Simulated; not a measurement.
# Si/ZnS/CoSi2: a contact from a semiconductor to a metal, part 2 of 6

Aim: where the metal's Fermi level sits in the semiconductor's gap in Si/ZnS/CoSi2, and what the stack passes. The semiconductor is Si diamond(111), undoped, with its far face capped by hydrogen, and the metal is CoSi2 fluorite(111), with ZnS wurtzite(0001) between them (whole bilayers). After relaxation the nearest pair at the metal is Si–Zn at 2.43 Å, along the normal. The common net has a side of 3.85 Å, which strains the semiconductor by -0.5 %, the layer between by +0.0 % and the metal by +1.6 %, against typed lattice constants near PBE's. The first steps treat the bulk crystals alone.

PBE DFT, plane waves, PAW files (the session's first sound run).

So far: The structure; The strained electrode, 6 atoms, electrode Si diamond(111).

## 3. The strained electrode, 9 atoms, electrode CoSi2 fluorite(111)

System of this step: CoSi2. The structure is trigonal, space group R-3m (No. 166). Conventional cell: a = 3.850 Å, b = 3.850 Å, c = 9.181 Å, α = 90.00°, β = 90.00°, γ = 120.00°. Nearest to Si lie 4 Co at 2.30 to 2.35 Å. Co has 8 Si at 2.30 to 2.35 Å nearest. Farther neighbours are not listed.

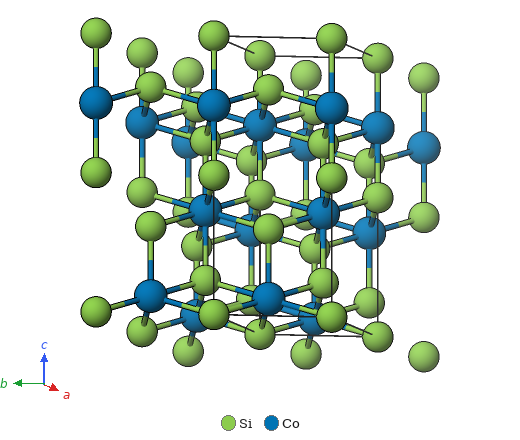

The cell of this step (silicon green, cobalt blue). Bonds to atoms that aren't drawn are left out. 2×2×1 cells are drawn. Some periodic images of atoms are drawn too.

The electrode is held to the junction's net and relaxed along the normal; its spacing is used for the ideal lead layers.

Contents of input.yaml:

```yaml
crystal:
  lattice:
    - [3.85, 0.0, 0.0]
    - [-1.925, 3.3341978046, 0.0]
    - [0.0, 0.0, 9.1810721018]
  atoms:
    - { symbol: Si, position: [0.0, 0.0, 0.0] }
    - { symbol: Co, position: [0.3333333333, 0.6666666667, 0.0833333333] }
    - { symbol: Si, position: [0.6666666667, 0.3333333333, 0.1666666667] }
    - { symbol: Si, position: [0.3333333333, 0.6666666667, 0.3333333333] }
    - { symbol: Co, position: [0.6666666667, 0.3333333333, 0.4166666667] }
    - { symbol: Si, position: [0.0, 0.0, 0.5] }
    - { symbol: Si, position: [0.6666666667, 0.3333333333, 0.6666666667] }
    - { symbol: Co, position: [0.0, 0.0, 0.75] }
    - { symbol: Si, position: [0.3333333333, 0.6666666667, 0.8333333333] }
kpoints:
  mp_grid: { grid: [12, 12, 3] }
scf:
  occupations: { method: fermi_dirac, width: 0.1 }
  max_iter: 150
hamiltonian:
  xc: pbe
relax:
  f_tol: 0.01
  max_steps: 40
  cell: { fix: [a, b, angles] }
```

On the command line:

```console
$ dft run input.yaml --threads 8 --pin off --max-ram 24576MiB --backend cpu --events-out ev --progress --plain --runs-dir out
```

Numbers of over 12 decimals in the logs are rounded to 6 here.

Log:

```text
[...]
Crystal: 9 atoms, lattice volume = 117.854 Å³
Basis set: ecut = 420 eV, 2287 PW (Γ), exchange–correlation on 54×54×128 points (8 copies of the dense FFT grid, shifted against one another)
Bands: 47, of which v1, the nominal top of the filled ones, is band 38 counted from 1 (37 counted from 0)
Symmetry: 36 space group operations
[...]
k-points: 50 of 432
[...]
SCF iter   1: F=—  HF=-19197.523323 eV  |F-HF|=—  |Δ(HF+E_count)|=         —  Δρ=4.16e-3  dr2=2.18e-2  ethr=1.77e-3  ⟨swp⟩=7.4  Hψ=9909  notcnv=0  defer=6
[...]
SCF iter   8: F=-19197.523404 eV  HF=-19197.523404 eV  |F-HF|=5.94e-8  |Δ(HF+E_count)|=   5.24e-8  Δρ=9.20e-6  dr2=6.62e-8  ethr=1.33e-10  ⟨swp⟩=3.2  Hψ=9526  notcnv=0
SCF 1 converged in 8 iterations: F = -19197.523404 eV  dr2 = 6.62e-8
[...]
relax step   1: F+E_penalty+E_count = -19197.52340359 eV  Δ(F+E_penalty+E_count) = +0.000e0 eV  max|allowed force component| = 2.697e-1 eV/Å  Δτ_max = 0.0000 Å  P = -3.278 GPa  Ω = 117.854 Å³  fix = [a, b, alpha, beta, gamma]  reactions: a -5.923, b -5.923 GPa  (8 SCF iters, dr2 threshold 1.00e-7 eV, accepted)
Crystal: 9 atoms, lattice volume = 117.881 Å³
[...]
SCF iter   6: F=-19197.535088 eV  HF=-19197.535088 eV  |F-HF|=2.95e-10  |Δ(HF+E_count)|=   1.27e-9  Δρ=1.21e-6  dr2=1.58e-9  ethr=1.71e-11  ⟨swp⟩=1.7  Hψ=6281  notcnv=0
SCF 2 converged in 6 iterations: F = -19197.535088 eV  dr2 = 1.58e-9
relax step   2: F+E_penalty+E_count = -19197.53508827 eV  Δ(F+E_penalty+E_count) = -1.168e-2 eV  max|allowed force component| = 1.660e-1 eV/Å  Δτ_max = 0.0088 Å  P = -3.378 GPa  Ω = 117.881 Å³  energy of the carried Pulay correction = -1.128e-5 eV  fix = [a, b, alpha, beta, gamma]  reactions: a -5.645, b -5.645 GPa  (6 SCF iters, dr2 threshold 9.00e-7 eV, accepted)
Crystal: 9 atoms, lattice volume = 117.811 Å³
[...]
SCF iter   6: F=-19197.542336 eV  HF=-19197.542336 eV  |F-HF|=1.45e-9  |Δ(HF+E_count)|=  7.64e-10  Δρ=2.06e-6  dr2=5.68e-9  ethr=5.33e-11  ⟨swp⟩=1.9  Hψ=7037  notcnv=0
SCF 3 converged in 6 iterations: F = -19197.542336 eV  dr2 = 5.68e-9
relax step   3: F+E_penalty+E_count = -19197.54233620 eV  Δ(F+E_penalty+E_count) = -7.248e-3 eV  max|allowed force component| = 2.082e-3 eV/Å  Δτ_max = 0.0149 Å  P = -3.330 GPa  Ω = 117.811 Å³  energy of the carried Pulay correction = +1.867e-5 eV  fix = [a, b, alpha, beta, gamma]  reactions: a -5.082, b -5.082 GPa  (6 SCF iters, dr2 threshold 9.00e-7 eV, accepted)
[...]
relax step   4: F+E_penalty+E_count = -19197.54232644 eV  Δ(F+E_penalty+E_count) = +9.768e-6 eV  max|allowed force component| = 6.724e-5 eV/Å  Δτ_max = 0.0004 Å  P = -3.448 GPa  Ω = 117.894 Å³  energy of the carried Pulay correction = -1.719e-5 eV  fix = [a, b, alpha, beta, gamma]  reactions: a -5.139, b -5.139 GPa  (6 SCF iters, dr2 threshold 7.66e-8 eV, accepted)
[...]
relax step   5: F+E_penalty+E_count = -19197.54234238 eV  Δ(F+E_penalty+E_count) = -1.594e-5 eV  max|allowed force component| = 2.086e-4 eV/Å  Δτ_max = 0.0002 Å  P = -3.411 GPa  Ω = 117.869 Å³  energy of the carried Pulay correction = -6.120e-6 eV  fix = [a, b, alpha, beta, gamma]  reactions: a -5.119, b -5.119 GPa  (6 SCF iters, dr2 threshold 1.07e-8 eV, accepted)
[...]
SCF iter   1: F=—  HF=-19197.542383 eV  |F-HF|=—  |Δ(HF+E_count)|=         —  Δρ=1.95e-6  dr2=2.32e-9  ethr=4.52e-6  ⟨swp⟩=2.9  Hψ=14572  notcnv=0
eigensolver tolerance schedule: the retry pair's looser diagonalisation over-reported the residual by 1460975.28 of it (diagonalisation noise at an unbounded share of the residual, at the tolerance the schedule requests for it); recorded, not acted on — ethr = c·dr2/N_el stays at c = 1.0e-1
SCF iter   2: F=—  HF=-19197.542347 eV  |F-HF|=—  |Δ(HF+E_count)|=   3.57e-5  Δρ=1.24e-6  dr2=6.93e-10  ethr=3.09e-12  ⟨swp⟩=4.1  Hψ=7275  notcnv=0
[...]
SCF iter   9: F=-19197.542347 eV  HF=-19197.542347 eV  |F-HF|=0.00e0  |Δ(HF+E_count)|=    0.00e0  Δρ=1.74e-8  dr2=1.97e-13  ethr=1.00e-12  ⟨swp⟩=1.7  Hψ=5014  notcnv=0
SCF 6 converged in 9 iterations: F = -19197.542347 eV  dr2 = 1.97e-13
relax step   6: F+E_penalty+E_count = -19197.54234711 eV  Δ(F+E_penalty+E_count) = -4.734e-6 eV  max|allowed force component| = 2.071e-4 eV/Å  Δτ_max = 0.0000 Å  P = -3.412 GPa  Ω = 117.869 Å³  fix = [a, b, alpha, beta, gamma]  reactions: a -5.119, b -5.119 GPa  stress off target by 3.74e-3 GPa on what of the cell is left free  SCF on the basis re-selected at this cell (its energy is not comparable with the rows above)  (9 SCF iters)
basis re-selected at this cell: Δ(F+E_penalty+E_count) = -4.734e-6 eV, ΔP = -0.000 GPa vs the last step (what re-selecting the basis moved, of the pressure what is left beyond the Pulay correction that the steps carried, after the strain that the cell walked since its last selection, with what the two solves' SCF thresholds leave and, on support functions, any second-order correction that the steps lacked; it is no m [...]
SCF converged after 9 iterations
Free energy (F): -19197.542347 eV
[...]
Internal energy: -19197.442002 eV  (E = F + TS)
E sigma→0 (E₀):  -19197.492175 eV
Entropy (-TS):   -0.100345 eV (-11.149 meV/atom)
Fermi energy:    12.514050 eV
[...]
--- Forces (eV/Å), atoms counted from 1 ---
  atom   1  Si    -0.00000000     0.00000000    -0.00020710
  atom   2  Co     0.00000000    -0.00000000     0.00000000
  atom   3  Si     0.00000000    -0.00000000     0.00020710
  atom   4  Si    -0.00000000     0.00000000    -0.00020710
  atom   5  Co     0.00000000    -0.00000000     0.00000000
  atom   6  Si     0.00000000    -0.00000000     0.00020710
  atom   7  Si    -0.00000000     0.00000000    -0.00020710
  atom   8  Co     0.00000000     0.00000000     0.00000000
  atom   9  Si     0.00000000    -0.00000000     0.00020710
  max |Σ_I F_I| component: 6.17e-17 eV/Å
--- Stress (GPa, compression-positive) ---
       -5.119132      -0.000000      -0.000000
       -0.000000      -5.119132       0.000000
        0.000000       0.000000       0.003737
  P = ⅓ Tr σ = -3.4115 GPa (-34.115 kbar)
--- Relaxed structure (5 steps of the walk, 5 accepted, 1 SCFs on fresh bases) ---
[...]
cell:  # Å, volume = 117.8686 Å³
    - [3.850000, 0, 0]
    - [-1.925000, 3.334198, 0]
    - [0, 0, 9.182185]
  atoms:
    - { symbol: Si, position: [0, 0, 0.00255613] }
    - { symbol: Co, position: [0.333333, 0.666667, 0.083333] }
    - { symbol: Si, position: [0.666667, 0.333333, 0.164111] }
    - { symbol: Si, position: [0.333333, 0.666667, 0.335889] }
    - { symbol: Co, position: [0.666667, 0.333333, 0.416667] }
    - { symbol: Si, position: [0, 0, 0.497444] }
    - { symbol: Si, position: [0.666667, 0.333333, 0.669223] }
    - { symbol: Co, position: [0, 0, 0.75] }
    - { symbol: Si, position: [0.333333, 0.666667, 0.830777] }
```

Run time: 12 s. Hardware: 8 threads of Arm Neoverse V2, shared host; peak memory 0.72 GiB.

This run has no spin polarisation, although Co can carry a moment.

Step by step:

```tsv
step	energy less that of the first step (eV)	largest force component (eV/Å)	pressure (GPa)	volume (Å³)
1	0.0000	0.2697	-3.28	117.85
2	-0.0117	0.1660	-3.38	117.88
3	-0.0189	0.0021	-3.33	117.81
4	-0.0189	0.0001	-3.45	117.89
5	-0.0189	0.0002	-3.41	117.87
6*	-0.0189	0.0002	-3.41	117.87
```

Relaxation steps marked * repeat the geometry before them on a plane-wave basis chosen anew for their cell, so energy and pressure can jump there.

The run keeps the 36 symmetry operations that it works with, so distortions that break them were not tested.

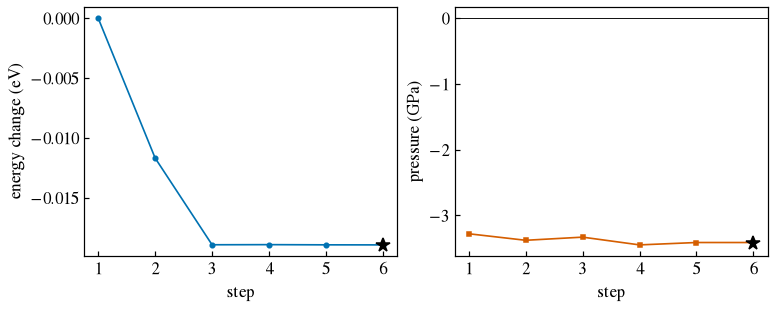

Energy and pressure along the relaxation. Stars mark steps on a basis chosen anew.

```tsv
conventional cell, symmetrised	before	after	change
a (Å)	3.850	3.850	+0.0 %
b (Å)	3.850	3.850	+0.0 %
c (Å)	9.181	9.182	+0.0 %
volume (Å³/atom)	13.09	13.10	+0.0 %
```

The atoms that moved most (Å, as changes of fractional coordinates times the final cell):

```tsv
atom	dx	dy	dz	length
Si7	0.000	0.000	0.023	0.023
Si6	0.000	0.000	-0.023	0.023
Si3	0.000	0.000	-0.023	0.023
Si1	0.000	0.000	0.023	0.023
Si4	0.000	0.000	0.023	0.023
Si9	0.000	0.000	-0.023	0.023
```

This step gave:

- free energy: -19197.5423 eV
- Fermi energy: 12.51 eV
- pressure: -3.412 GPa

The relaxation ends with a largest force component of 2.1e-4 eV/Å.

(Continued in part 3 of 6.)

[Logs are printed without paths, hosts, clocks, repeated set-up lines and the standing remarks that a program may print on its own settings, such as how far it seeks lower states.]

[Hosts, paths, dates, database ids (printed as entryN), source tags and the programs' standing remarks are cut or masked in the printed files.]
